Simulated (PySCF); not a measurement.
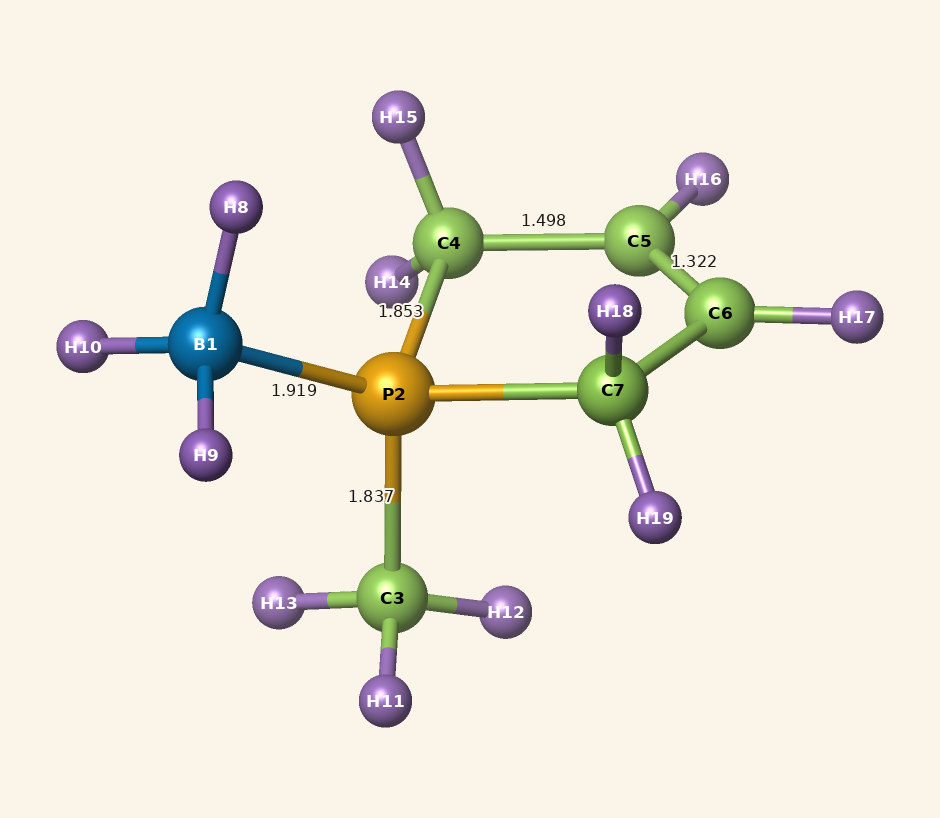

Bond lengths are marked in Å; every bond is drawn as one stick. The computed structure is the end point of a GFN2-xTB optimisation. No frequency run is at hand to confirm it as a minimum.

> Which of the marked bonds are single, double, triple or aromatic?

B1–P2 single; P2–C3 single; P2–C4 single; C4–C5 single; C5–C6 double. This is one Lewis structure.

> Write the SMILES.

[BH3-][P+]1(C)CC=CC1

Timing: the TDDFT wB97X-D/def2-SVPD run behind this (19 atoms in its input) took 2.4 min (wall time) on one thread (processor not recorded).
